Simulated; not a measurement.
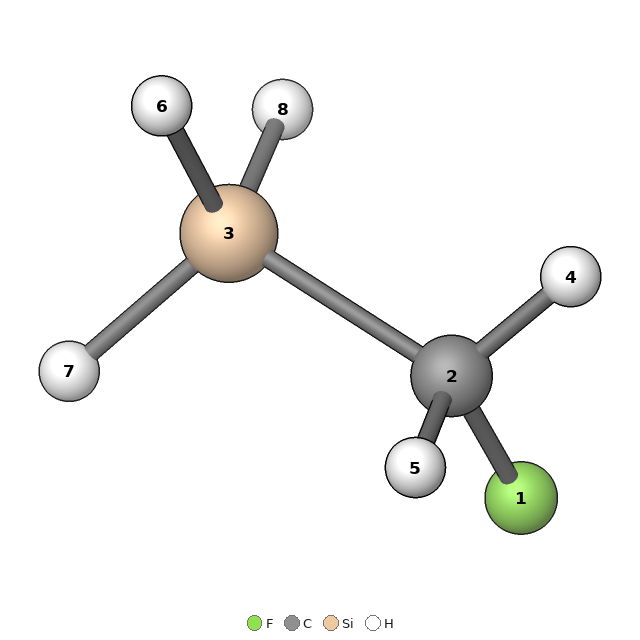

The geometry was computed by an optimisation with PBE0-D4/def2-TZVP. No frequency run is at hand to confirm it as a minimum.

Give the bond lengths.

| bond | length (Å) |
| --- | --- |
| F1–C2 | 1.391 |
| C2–Si3 | 1.895 |
| C2–H4 | 1.095 |
| C2–H5 | 1.095 |
| Si3–H6 | 1.488 |
| Si3–H7 | 1.484 |
| Si3–H8 | 1.484 |

Timing: the PBE0-D4/def2-TZVP run behind this (8 atoms in its input) needed 11 s of wall time on 2 threads of Arm Neoverse V1. The host was shared, so the time is rough. The program was a development build.
